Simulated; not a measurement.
**Single-point calculation, with input and output: In₂H₄O₂F₂**

- system: In₂H₄O₂F₂, multiplicity 2
- method: UKS wPBEh/def2-mTZVPP

The geometry comes from this level: PBE0-D4/def2-TZVP.

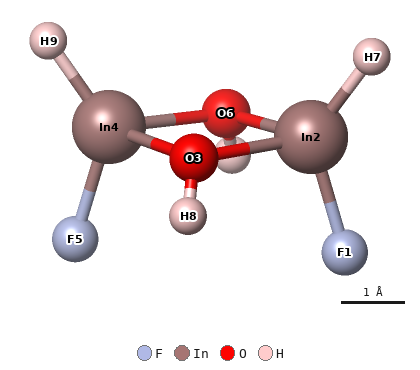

*The structure (ball-and-stick view, seen at a tilt; atoms are numbered from 1 in the order of the input). Sticks mark near contacts.*

Bond lengths as drawn: F–In 1.95 Å, H–In 1.69 Å, H–O 0.96 Å and In–O 2.14 Å.

### Outcome

- outcome: refused by the program
- hardware: 4 threads of Arm Neoverse V2, 23 GiB of memory available, shared host

A setting was made wrong on purpose: the charge and multiplicity don't fit the number of electrons. The program refused the input: “a molecule whose nuclei and cores have a total charge of 80 cannot have a net charge of 0 together with 1 unpaired electrons”

### Input file
```yaml
crystal:
  periodic: [false, false, false]
  atoms:
    - {symbol: F, position_ang: [-0.061567, -1.388274, -2.310500]}
    - {symbol: In, position_ang: [1.096435, -0.959824, -0.798570]}
    - {symbol: O, position_ang: [-0.300240, -1.093812, 0.820482]}
    - {symbol: In, position_ang: [-0.649699, 0.991770, 1.164232]}
    - {symbol: F, position_ang: [-2.388532, 1.212975, 0.305161]}
    - {symbol: O, position_ang: [0.650273, 1.118876, -0.534006]}
    - {symbol: H, position_ang: [2.680003, -1.468483, -0.518290]}
    - {symbol: H, position_ang: [-1.107217, -1.545556, 0.551690]}
    - {symbol: H, position_ang: [-0.112090, 1.652004, 2.620269]}
    - {symbol: H, position_ang: [0.192625, 1.480323, -1.300457]}
basis:
  gaussian: {orbitals: def2-mTZVPP}
magnetization: {spin_polarized: true, initial_magnetization: 1}
hamiltonian: {xc: {name: wPBEh}}
accuracy: high
```

Command:
```bash
dft run in.yaml --threads 4 --pin off --events-out ev --progress --plain --max-ram 11315MiB
```

### Log
```
Error: a molecule whose nuclei and cores have a total charge of 80 cannot have a net charge of 0 together with 1 unpaired electrons
```

The run behind this (10 atoms in its input) lasted 0.05 s of wall time on 4 threads of Arm Neoverse V2. The machine was shared, so the time is rough. The program was a development build.
